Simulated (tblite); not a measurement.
# Frequency calculation, with input and output: P3H5

System: P3H5 (triphosphine), SMILES PPP.
Method: GFN2-xTB harmonic vibrations, gas phase (tblite 0.8.0).

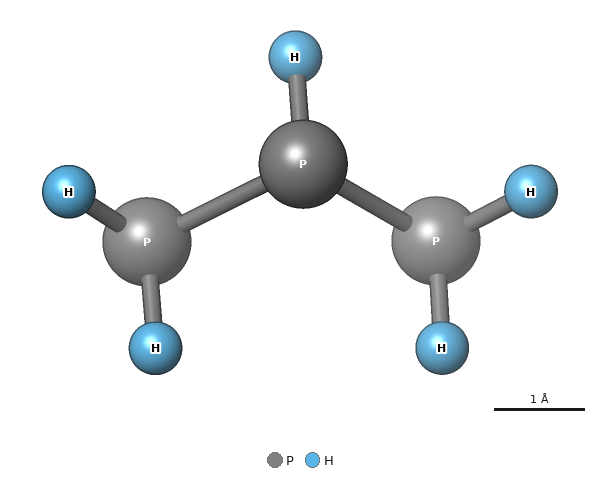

Figure 1. The structure as given in the input (ball-and-stick view, seen on its broad side). Bond lengths as drawn: H–P 1.39 to 1.40 Å and P–P 2.17 Å.

The input:
```
{"job": {"kind": "ir", "xc": "GFN2-xTB", "basis": "xTB"}, "charge": 0, "multiplicity": 1}
P      1.652442     0.164512    -0.507630
P     -0.004454    -0.463595     0.742338
P     -1.580872    -0.101360    -0.701537
H      1.514429     1.508222    -0.154261
H      2.587748    -0.058661     0.500035
H      0.125198    -1.812037     0.394505
H     -1.693402     1.247665    -0.361175
H     -2.582974    -0.465923     0.194074
```

The first line tells a small driver script what to run in tblite; the rest is the geometry in Å.

Hardware: 1 CPU thread, shared host.

Launch command:
```bash
OMP_NUM_THREADS=1 python <driver script> task.json out
```

Log:
```
mode    cm-1     km/mol
  1     113.9      5.17
  2     118.6      4.05
  3     153.0      8.35
  4     482.5      0.68
  5     501.4      0.20
  6     622.4      4.49
  7     632.0      2.45
  8     726.0      7.14
  9     805.4      0.22
 10     868.0      0.37
 11     869.7      2.69
 12    1105.7     15.39
 13    1116.1      2.62
 14    2226.7      0.92
 15    2237.9     12.53
 16    2262.0    144.80
 17    2309.2     43.19
 18    2318.8    127.96
ZPE 116.453  H(298)-E 134.632  G(298)-E 37.989 kJ/mol  S 324.14 J/(mol K)
```

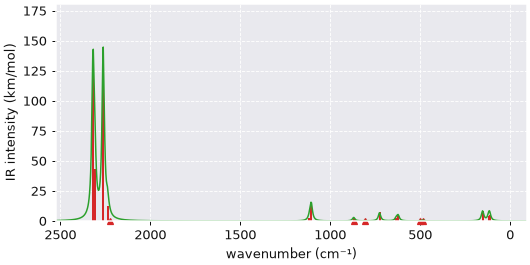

Figure 2. Harmonic infrared spectrum, unscaled: sticks (degenerate modes added up, dark ones marked on the axis) with a Lorentzian envelope of 16 cm⁻¹ full width, scaled to the tallest stick. 18 modes from 114 to 2319 cm⁻¹, none imaginary. The strongest line is at 2262 cm⁻¹ (145 km/mol).

Summary:

```json
{"quantity": "outcome", "value": "converged"}
{"quantity": "total energy", "value": "−275.1066 eV"}
{"quantity": "zero-point energy", "value": "27.8330 kcal/mol"}
{"quantity": "peak memory", "value": "0.19 GiB"}
```

The GFN2-xTB harmonic vibrations run behind this (8 atoms in its input) took 0.22 s of wall time on one thread of Arm Neoverse V1. The machine was shared, so the time is rough.
